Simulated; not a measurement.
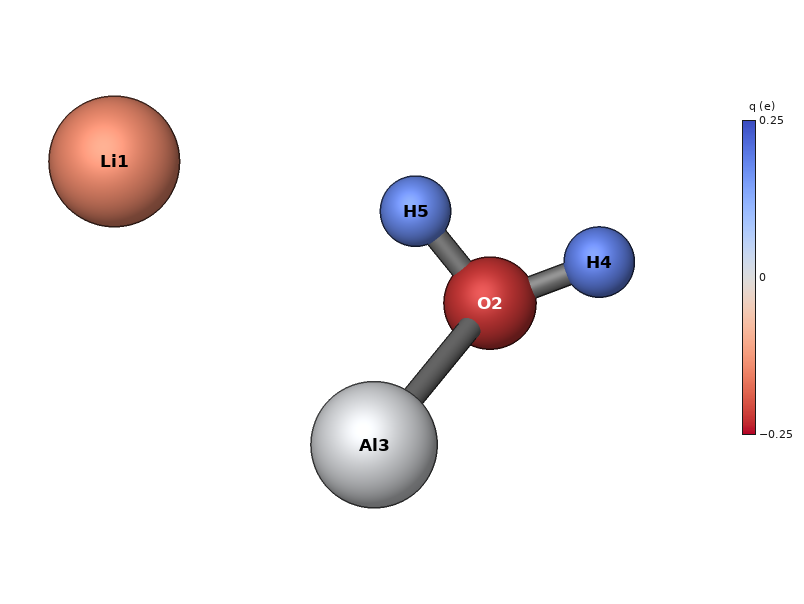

Atoms are coloured by their Mulliken charges. Computed geometry: PBE-D4/def2-SVP optimisation. No frequency run is at hand to confirm it as a minimum. Properties computed with RKS PBE-D4/def2-SVP.

**Which atom carries the highest charge (most positive or least negative)?**

H4 (0.19 e).

**And the lowest?**

O2 (−0.22 e).

List the Mulliken charges.

```tsv
atom	value (e)
Li1	−0.14
O2	−0.22
Al3	0.00
H4	0.19
H5	0.17
```

Mulliken values depend strongly on the basis set and can even reverse the polarity of a bond.

Cost: the run behind this (5 atoms in its input) needed 20 s of wall time on 2 threads of Arm Neoverse V2. The host was shared with other jobs. The program was a development build.
